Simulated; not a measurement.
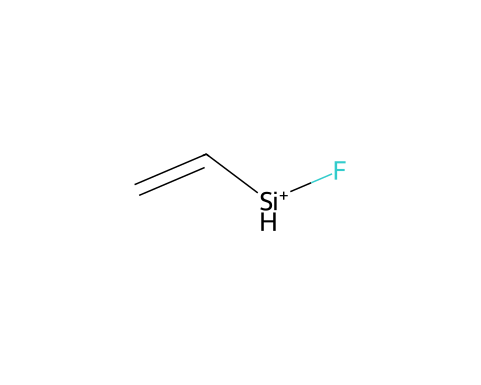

Charge +1, singlet. The computed structure is the end point of a PBE0-D4/def2-TZVP optimisation. No frequency run is at hand to confirm it as a minimum. Properties computed with RKS PBE0-D4/def2-TZVPP.

What is the dispersion correction?

−10.1 kJ/mol.

Estimate the HOMO energy (Kohn–Sham orbital).

−14.80 eV.

What is the HOMO–LUMO gap?

6.24 eV.

Cost: a run of the PBE0-D4/def2-TZVPP calculation behind this (8 atoms in its input) took 2.8 s of wall time on 2 threads of Arm Neoverse V1. The host was shared with other jobs. The program was a development build.
